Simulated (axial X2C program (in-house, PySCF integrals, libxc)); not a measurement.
**Relativistic diatomic calculation, with input and output: AsLi**

System: AsLi, single determinant with Ω = 2 (not the lowest found).
Method: PBE0, two-component X2C with atomic mean-field Coulomb and Gaunt terms, As dyall-cv3z, Li dyall-cv3z (cores contracted) (axial X2C program (in-house, PySCF integrals, libxc)).

Summary:

- outcome: converged
- bond length rₑ: 2.290 Å
- ωₑ: 454.2 cm⁻¹
- energy at the minimum: −2267.27458 hartree
- depth below the fragments: 0.95 eV
- hardware: 1 thread of Arm Neoverse V2, 24 GiB of memory available, shared host
- wall time: 3.4 s
- peak memory: 0.31 GiB

Notes:

To bear in mind: 9 of the 10 points asked for were kept.

The input:
```
{"zs": [33, 3], "q": 0, "bas": ["dyall-cv3z", "dyall-cv3z"], "levels": ["PBE0", "HF", "B3LYP"], "cc": true, "r0": 2.54, "thr": -2.0, "nmax": 90, "npts": 10, "nst": 2, "ntry": 6}
```

The line is the task of a batch: nuclear charges, charge, bases, the levels to run, a first guess of the distance and further settings. This report covers PBE0 with spin-orbit coupling. The log is that of the reference distance 2.417 Å, started from orbitals converged before.

The run was one of a batch that the task file lists, launched with:
```bash
python <driver script> task.json out
```

Log:
```
two-component X2C + atomic mean field  PBE0
basis functions 144  fitting functions 775  grid points 5085
iter        total energy     max residual
   1      -2267.273316082     7.62e-05
   2      -2267.273316095     5.19e-05
   3      -2267.273316107     1.88e-05
   4      -2267.273316109     6.23e-06
converged
one-electron -3199.56819747  Coulomb 997.36110495  exact exchange -21.10470125  xc functional -64.83152416  nuclear repulsion 21.67502850  atomic mean-field constant -0.80502668
```

The points of the curve:

```tsv
R (Å)	E (hartree)	dipole (D; origin at the first atom, positive when the second is positive)	highest filled (eV)	lowest empty (eV)
2.103	−2267.270673	5.51	−4.43	−2.72
2.200	−2267.273766	5.86	−4.33	−2.74
2.272	−2267.274545	6.13	−4.26	−2.74
2.345	−2267.274328	6.41	−4.19	−2.74
2.417	−2267.273316	6.68	−4.13	−2.74
2.502	−2267.271395	6.99	−4.06	−2.72
2.586	−2267.268860	7.30	−3.99	−2.71
2.695	−2267.264977	7.70	−3.92	−2.69
2.828	−2267.259630	8.16	−3.83	−2.68
```

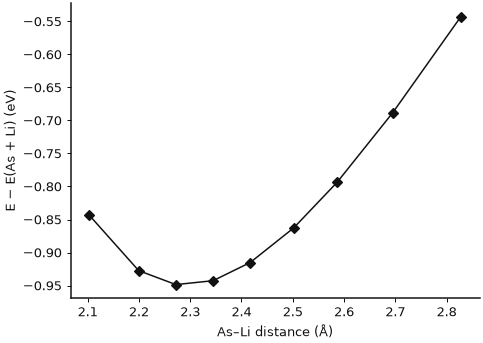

*Energy at 9 bond lengths, for one set of occupations held fixed; the line joins the points.*

A polynomial of degree 6 through 8 points gives rₑ = 2.290 Å, ωₑ = 454.2 cm⁻¹, ωₑxₑ = 3.0 cm⁻¹ and Bₑ = 0.5012 cm⁻¹. The minimum lies 0.95 eV below As + Li, each computed as one determinant at the same level.

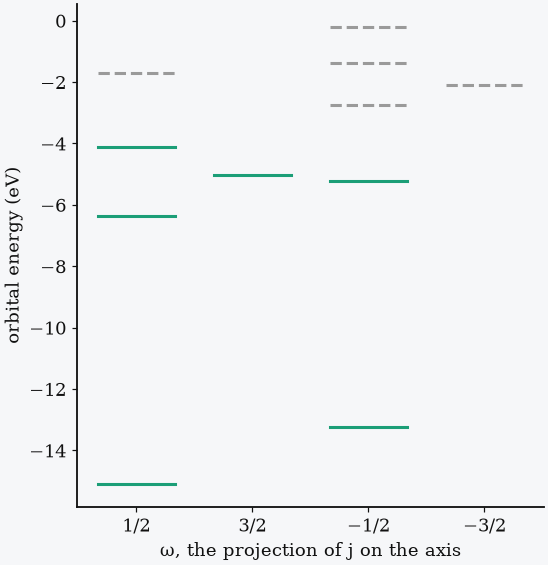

*Orbital energies near the frontier at 2.42 Å, filled (solid) and empty (dashed).*

The highest filled spinor (1/2; 83 % As p, 13 % Li p) lies at −4.13 eV, the lowest empty one (−1/2; 68 % As p, 25 % Li s) at −2.74 eV.
